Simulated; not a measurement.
# From LDA to G0W0: AlGaP2 (zincblende [001] superlattice)

How far does one-shot GW move the LDA gap of AlGaP2 (zincblende [001] superlattice)?

Program: an electronic-structure code. Level of theory: LDA, then G0W0 on it, plane waves, PAW. Results are calculated unless marked as measured.

**1. The structure**

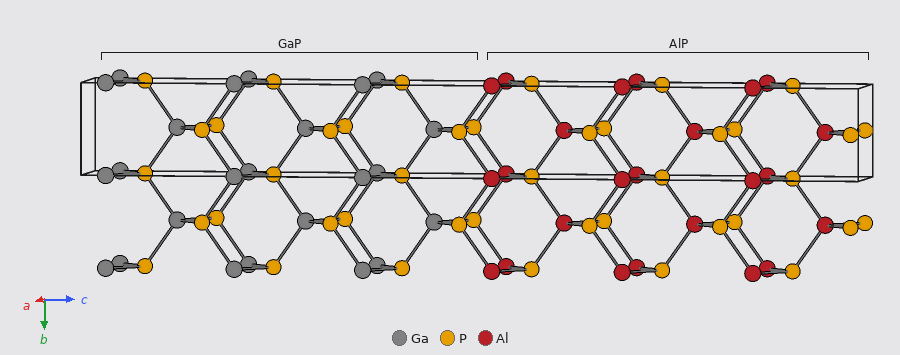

Start, viewed from the side, with the c axis across the page; gallium grey, phosphorus orange, aluminium red. 1×2×1 cells are drawn. Some periodic images of atoms are drawn too.

The cell holds 24 atoms: 6 Ga, 12 P and 6 Al. Its edges and angles: a = 3.830 Å, b = 3.830 Å, c = 32.440 Å, α = 90.0°, β = 90.0°, γ = 90.0°. It derives from GaP. Regions: GaP, 12 atoms (6 Ga and 6 P); AlP, 12 atoms (6 Al and 6 P). The structure's axis is c.

The structure was relaxed with LDA. The runs that relaxed it are not among those shown. The default PAW set here is soft_2. Its files were made with PBE.

**2. Bands along the symmetry lines**

Levels along a band path and on the mesh show where this functional puts the band edges.

This step: DFT, LDA, plane waves, PAW.

Contents of input.yaml:

```yaml
crystal:
  lattice:
    - [3.8299841235, 0.0, 0.0]
    - [0.0, 3.8299841235, 0.0]
    - [0.0, 0.0, 32.4397634026]
  atoms:
    - { symbol: Ga, position: [0.0, 0.0, 0.0224343853] }
    - { symbol: P, position: [0.5, 0.0, 0.0637954948] }
    - { symbol: Ga, position: [0.5, 0.5, 0.1051226215] }
    - { symbol: P, position: [0.0, 0.5, 0.1464623437] }
    - { symbol: Ga, position: [0.0, 0.0, 0.1878039004] }
    - { symbol: P, position: [0.5, 0.0, 0.2291456451] }
    - { symbol: Ga, position: [0.5, 0.5, 0.2704873897] }
    - { symbol: P, position: [0.0, 0.5, 0.3118289465] }
    - { symbol: Ga, position: [0.0, 0.0, 0.3531686687] }
    - { symbol: P, position: [0.5, 0.0, 0.3944957954] }
    - { symbol: Ga, position: [0.5, 0.5, 0.4358569048] }
    - { symbol: P, position: [0.0, 0.5, 0.4773690039] }
    - { symbol: Al, position: [0.0, 0.0, 0.5191990442] }
    - { symbol: P, position: [0.5, 0.0, 0.5611632729] }
    - { symbol: Al, position: [0.5, 0.5, 0.6031584752] }
    - { symbol: P, position: [0.0, 0.5, 0.6451568191] }
    - { symbol: Al, position: [0.0, 0.0, 0.6871513693] }
    - { symbol: P, position: [0.5, 0.0, 0.7291456451] }
    - { symbol: Al, position: [0.5, 0.5, 0.7711399209] }
    - { symbol: P, position: [0.0, 0.5, 0.8131344711] }
    - { symbol: Al, position: [0.0, 0.0, 0.855132815] }
    - { symbol: P, position: [0.5, 0.0, 0.8971280172] }
    - { symbol: Al, position: [0.5, 0.5, 0.9390922459] }
    - { symbol: P, position: [0.0, 0.5, 0.9809222863] }
kpoints:
  mp_grid: { grid: [6, 6, 2] }
  band_path:
    path:
      - [[0.0, 0.0, 0.0], [0.0, 0.5, 0.0], [0.5, 0.5, 0.0], [0.0, 0.0, 0.0], [0.0, 0.0, 0.5], [0.0, 0.5, 0.5], [0.5, 0.5, 0.5], [0.0, 0.0, 0.5]]
      - [[0.0, 0.5, 0.0], [0.0, 0.5, 0.5]]
      - [[0.5, 0.5, 0.0], [0.5, 0.5, 0.5]]
    npoints: 10
hamiltonian:
  xc: lda
scf:
  occupations: { method: fermi_dirac, width: 0.02 }
  n_extra_bands: 12
output:
  eigenvalues: true
  write_density: true
  write_potential: true
  elf: true
  volumetric_format: npy
```

The run is started by

```bash
dft run input.yaml --threads 3 --pin off --max-ram 92160MiB --backend cuda --events-out ev --progress --plain --runs-dir out --devices 1 --max-vram 13GiB  # rebuilt from the run's record
```

Numbers of over 12 decimals in the logs are rounded to 6 here.

The program printed:

```text
scf.n_extra_bands = 12 over 78 filled bands (N_el = 156.0): the run solves 90 bands
GPUs: using 1 of 1 available (devices: 1).
Engine: dft, x86_64-unknown-linux-gnu
Pseudopotentials: kind: paw
Pseudopotential: Ga, paw, valence charge 13, recommended cutoff 420 eV (normal), Ga.paw
Pseudopotential: P, paw, valence charge 5, recommended cutoff 420 eV (normal), P.paw
Pseudopotential: Al, paw, valence charge 3, recommended cutoff 420 eV (normal), Al.paw
Functional definition: SPW92
  exchange = slater_x
  correlation = pw_c
device memory: the entry about to start is reckoned to put 6.9 GiB on a device that reports 51.2 GiB free (of which the cap on the GPU budget leaves the run 13.0 GiB)
GPU FFT provider: cuFFT
GPU libraries: cuBLAS 13.8.2, cuFFT 12.4.0, cuSOLVER 12.3.4
Crystal: 24 atoms, lattice volume = 475.852 Å³
Basis set: ecut = 420 eV, 9269 PW (Γ)
Bands: 90, of which v1, the nominal top of the filled ones, is band 78 counted from 1 (77 counted from 0)
Symmetry: 8 space group operations
Space group: P-4m2 (ITA 115), of the structure as read, at distance tolerance 7.8e-5 Å
k-points: 20 of 72
Non-local potential: Ga, projectors of the file, l = 0: 2, l = 1: 2, l = 2: 3, l = 3: 1
Non-local potential: P, projectors of the file, l = 0: 2, l = 1: 2, l = 2: 2
Non-local potential: Al, projectors of the file, l = 0: 2, l = 1: 2, l = 2: 1
PAW form: soft (Blöchl's): semilocal exchange-correlation on the pseudo side does not see the compensation charge
PAW frozen core: Ga, regenerated for the run's functional, and the local potential with it (the file was generated under x = pbe(κ = 0.804, μ = 0.219515), c = pbe(β = 0.066725))
PAW frozen core: P, regenerated for the run's functional, and the local potential with it (the file was generated under x = pbe(κ = 0.804, μ = 0.219515), c = pbe(β = 0.066725))
PAW frozen core: Al, regenerated for the run's functional, and the local potential with it (the file was generated under x = pbe(κ = 0.804, μ = 0.219515), c = pbe(β = 0.066725))
PAW one-centre angular grid: Ga, 590 points (default); XC on 64 Gauss nodes
PAW one-centre angular grid: P, 110 points (default); XC on 64 Gauss nodes
PAW one-centre angular grid: Al, 110 points (default); XC on 64 Gauss nodes
Initial density: superposition of atomic densities (neutral atoms: chi_scale 0, normalization atom), corrected by the library's trained network
Initial wavefunctions: pseudopotential atomic-orbital guess
GPU buffer pool allocated for 164025 grid points (all kernels)
GPU transforms: local potential and band sums: pruned to the plane-wave sphere, on 25×25×225
Functional: x = slater, c = lda
SCF iter   1: F=—  HF=-34042.829617 eV  |F-HF|=—  |Δ(HF+E_count)|=         —  Δρ=5.65e-3  dr2=1.43e-1  ethr=1.77e-3  ⟨swp⟩=10.9  Hψ=8872  notcnv=0  defer=1
preconditioner: auto → Resta (q_TF=auto, 2.266 Å⁻¹)  ε∞=4.4  [insulator: Δε(μ)=1.136 eV  Ē_g=11.517 eV  σ=0.020 eV  W_gap=1.00  n_scr=90 (ndim 8)  ℏωp=21.3 eV  f_vac=0.000  D(μ)=0.00/eV (n_scr^D=0)  ε∞_Penn≈4.4]
SCF iter   2: F=—  HF=-34042.794415 eV  |F-HF|=—  |Δ(HF+E_count)|=   3.52e-2  Δρ=2.83e-3  dr2=3.24e-2  ethr=9.17e-5  ⟨swp⟩=2.8  Hψ=2849  notcnv=0  defer=110
SCF iter   3: F=—  HF=-34042.786982 eV  |F-HF|=—  |Δ(HF+E_count)|=   7.43e-3  Δρ=5.26e-4  dr2=1.79e-3  ethr=2.08e-5  ⟨swp⟩=2.5  Hψ=2778  notcnv=0  defer=110
SCF iter   4: F=—  HF=-34042.786872 eV  |F-HF|=—  |Δ(HF+E_count)|=   1.11e-4  Δρ=2.15e-4  dr2=4.11e-4  ethr=1.15e-6  ⟨swp⟩=2.7  Hψ=3403  notcnv=0  defer=110
SCF iter   5: F=—  HF=-34042.786628 eV  |F-HF|=—  |Δ(HF+E_count)|=   2.43e-4  Δρ=5.73e-5  dr2=2.48e-5  ethr=2.63e-7  ⟨swp⟩=2.1  Hψ=3255  notcnv=0  defer=110
SCF iter   6: F=—  HF=-34042.786701 eV  |F-HF|=—  |Δ(HF+E_count)|=   7.26e-5  Δρ=2.26e-5  dr2=3.56e-6  ethr=1.59e-8  ⟨swp⟩=2.1  Hψ=3368  notcnv=0  defer=110
SCF iter   7: F=—  HF=-34042.786701 eV  |F-HF|=—  |Δ(HF+E_count)|=   1.96e-7  Δρ=5.33e-6  dr2=2.83e-7  ethr=2.28e-9  ⟨swp⟩=2.3  Hψ=3283  notcnv=0  defer=110
SCF iter   8: F=-34042.786701 eV  HF=-34042.786701 eV  |F-HF|=5.13e-8  |Δ(HF+E_count)|=   4.80e-9  Δρ=2.30e-6  dr2=4.33e-8  ethr=6.41e-11  ⟨swp⟩=12.2  Hψ=6926  notcnv=0
SCF 1 converged in 8 iterations: F = -34042.786701 eV  dr2 = 4.33e-8
  greatest PAW one-centre occupation: 0.994 electrons in one spin orbital (limit 2), on the Ga atom at site 0 (counted from 0), in its partial waves of l = 2
device memory: the entry about to start is reckoned to put 6.1 GiB on a device that reports 52.8 GiB free (of which the cap on the GPU budget leaves the run 13.0 GiB)
NSCF: frozen V_eff on 93 k-points
SCF converged after 8 iterations
Free energy (F): -34042.786701 eV
Harris-Foulkes:  -34042.786701 eV  (|F-HF|=5.13e-8)
Internal energy: -34042.786701 eV  (E = F + TS)
E sigma→0 (E₀):  -34042.786701 eV
Fermi energy:    6.801345 eV
--- Per-component energies (eV) ---
  E_band       = -379.792028
  E_kinetic    = 1693.307484
  E_local      = -45676.896194  (includes V_loc(G=0)·N_el)
  E_nonlocal   = 3053.149928
  E_hartree    = 22212.003049
  E_xc         = -1389.298490
  E_vxc        = -1265.887920  (∫ρ·V_xc dr)
  E_paw        = -20618.796170  (= ΣΔE_a)
  E_vpaw       = -2607.427631  (= ΣTr[D̂ρ^β])
  E_aug_tail   = -0.000708  (compensation charges beyond the density's cutoff)
  E_ewald      = 6671.631004
  E_core_change = 12.113396  (= ΣΔE_core)
  E_smearing   = -0.000000  (= −TS)
  E_closure    = 0.000000  (closes the sum)
  Σ components = -34042.786701   (vs F -34042.786701, Δ=0.00e0)
--- Band table (eV; the first three rows and the last of 20) ---
  k-point 0: bands = [... 74 lower, 5.8500, 6.1880, 6.2209, 6.2209, 7.3725, 7.5884, 7.7606, 7.9046, ... 8 higher]
  k-point 1: bands = [... 74 lower, 5.9242, 6.1047, 6.2101, 6.2101, 7.3722, 7.6016, 7.7650, 7.7887, ... 8 higher]
  k-point 2: bands = [... 74 lower, 5.8211, 5.8436, 5.8872, 6.1254, 7.9009, 8.0943, 8.1625, 8.5250, ... 8 higher]
  k-point 19: bands = [... 74 lower, 3.5962, 3.5962, 3.6005, 3.6159, 7.4569, 7.4928, 7.8178, 7.8245, ... 8 higher]
```

Elapsed: 18 s, on 1 × NVIDIA H100 80GB HBM3 (shared by 6 runs) with 3 threads of AMD EPYC 7R13 (Zen 3), shared host; peak memory 1.3 GiB.

Reading the cycles: dr2 is the Hartree energy of the density residual (eV), the measure of convergence; HF is the Harris–Foulkes estimate of the energy, which meets the free energy F at convergence.

Numbers from this step:

```
filled bands         : 78
gap                  : 1.151 eV
valence top at       : Γ
conduction bottom at : Z
least direct gap     : 1.152 eV
```

Over mesh and path the gap is 1.151 eV, from k = Γ to k = (0.000, 0.000, 0.500), and equal within 1 meV to the least direct gap at k = Γ.

Electronic bands along the path, in eV, zero at the top of the highest nominally filled band:

| point | band 75 | band 76 | band 77 | band 78 | band 79 | band 80 | band 81 | band 82 |
| --- | --- | --- | --- | --- | --- | --- | --- | --- |
| Γ | -0.37 | -0.03 | 0.00 | 0.00 | 1.15 | 1.37 | 1.54 | 1.68 |
| X | -1.07 | -1.07 | -1.06 | -1.05 | 1.91 | 1.93 | 2.47 | 2.49 |
| M | -2.57 | -2.57 | -2.57 | -2.57 | 1.20 | 1.23 | 1.79 | 1.84 |
| Γ | -0.37 | -0.03 | 0.00 | 0.00 | 1.15 | 1.37 | 1.54 | 1.68 |
| Z | -0.30 | -0.12 | -0.01 | -0.01 | 1.15 | 1.38 | 1.54 | 1.57 |
| R | -1.09 | -1.09 | -1.07 | -1.07 | 1.95 | 1.98 | 2.33 | 2.33 |
| A | -2.62 | -2.62 | -2.62 | -2.60 | 1.24 | 1.27 | 1.60 | 1.60 |
| Z | -0.30 | -0.12 | -0.01 | -0.01 | 1.15 | 1.38 | 1.54 | 1.57 |
| jump to X | -1.07 | -1.07 | -1.06 | -1.05 | 1.91 | 1.93 | 2.47 | 2.49 |
| R | -1.09 | -1.09 | -1.07 | -1.07 | 1.95 | 1.98 | 2.33 | 2.33 |
| jump to M | -2.57 | -2.57 | -2.57 | -2.57 | 1.20 | 1.23 | 1.79 | 1.84 |
| A | -2.62 | -2.62 | -2.62 | -2.60 | 1.24 | 1.27 | 1.60 | 1.60 |

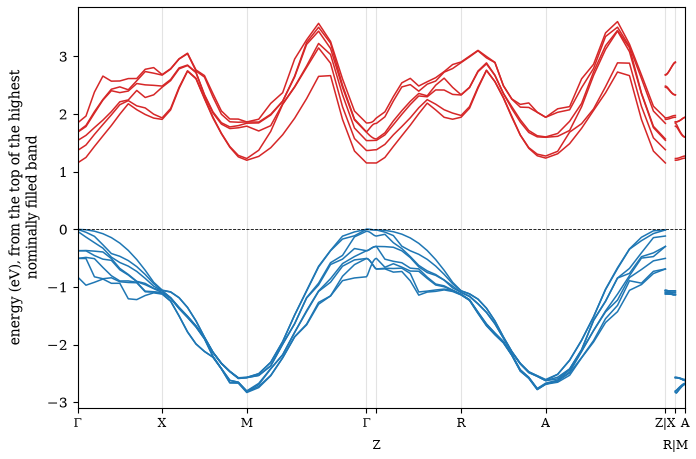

Electronic bands along the path; lines of filled and empty bands in two colours.

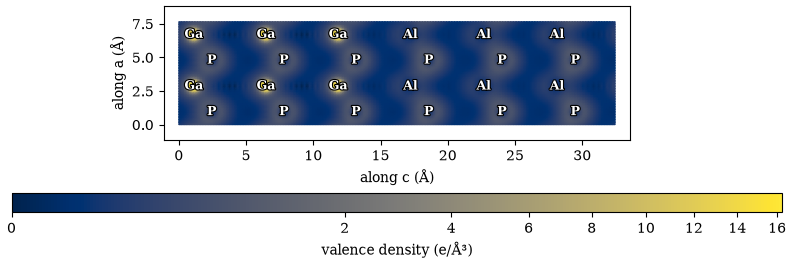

Valence density in the ca plane at fractional y = 0.000, with atoms of Ga and P and Al within 0.2 Å of it. It is the smooth field of the valence electrons, not physical close to the nuclei. The map starts off the cell's origin, so that atoms lie inside it. The colour scale is stretched toward low values.

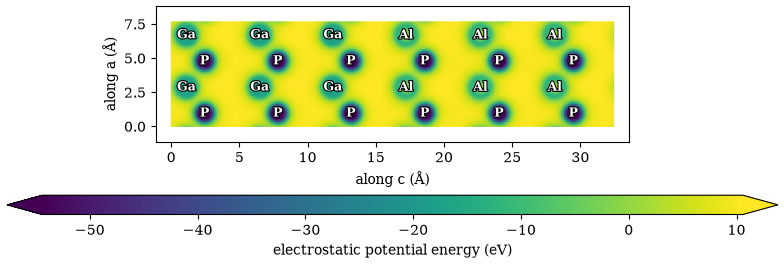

Electrostatic potential energy in the ca plane at fractional y = 0.000, with atoms of Ga and P and Al within 0.2 Å of it. With pseudopotentials it is smooth inside the atoms' cores, unlike the true potential. The map starts off the cell's origin, so that atoms lie inside it.

(Continued in part 2 of 2.)

[Paths, hosts, dates, memory and timing lines, banners, echoed tables and standing remarks are left out of the program output.]

[Logs are printed without paths, hosts, clocks, repeated set-up lines and the standing remarks that a program may print on its own settings, such as how far it seeks lower states.]

[Runs of the session that timed out or met a known fault of the program may be left out.]

[Cells called generated may have been cut or substituted from an entry of the Crystallography Open Database or the Materials Project.]

[Hosts, paths, dates, database ids (printed as entryN), source tags and the programs' standing remarks are cut or masked in the printed files.]

[Where an RPA ε∞ is given, it is that of the G0W0 mesh and is not shown converged in it. Names of k-points follow the symmetry that the program found, which can be lower than the space group named. Band edges on a path are those of the sampled points; other points can move an edge, and change direct to indirect where valleys lie close.]

[Hybrid gaps are those of their k-mesh and are not shown converged in it.]
